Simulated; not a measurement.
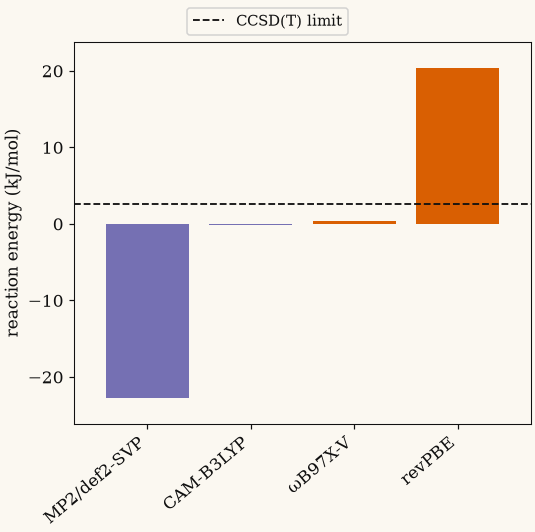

Electronic reaction energy of GeSiH₃ClF₂ ([F][Ge]([F])([SiH3])[Cl]) + NH₃ (N) → GeNH₂ClF₂ ([NH2][Ge]([F])([F])[Cl]) + SiH₄ ([SiH4]) (SMILES in brackets) at several levels (functionals in def2-TZVPP unless a basis is named), isolated molecules at PBE0-D4 triple-zeta geometries, minima by their frequencies, no zero-point or thermal terms. The line is frozen-core CCSD(T) at the basis limit (MP2 extrapolated from triple and quadruple zeta, plus CCSD(T) less MP2 in a smaller set). No dispersion term is added to CAM-B3LYP and revPBE. The distance of MP2/def2-SVP to the limit includes basis error. The limit lies 7.8 kJ/mol from CCSD(T)/def2-TZVPP, so the line itself is uncertain by a part of that.

### What range do the values span, the line included?

From −22.7 kJ/mol (MP2/def2-SVP) to 20.4 kJ/mol (revPBE).

### Give the values.

```
        level  kJ/mol  less CCSD(T) limit
 MP2/def2-SVP   −22.7               −25.3
    CAM-B3LYP    −0.1                −2.7
      ωB97X-V     0.4                −2.2
       revPBE    20.4                17.8
CCSD(T) limit     2.6                 0.0
```

Caveats: no scalar relativity up to krypton; outer-core shells are correlated without core-valence functions, which makes the correlated values less sure.
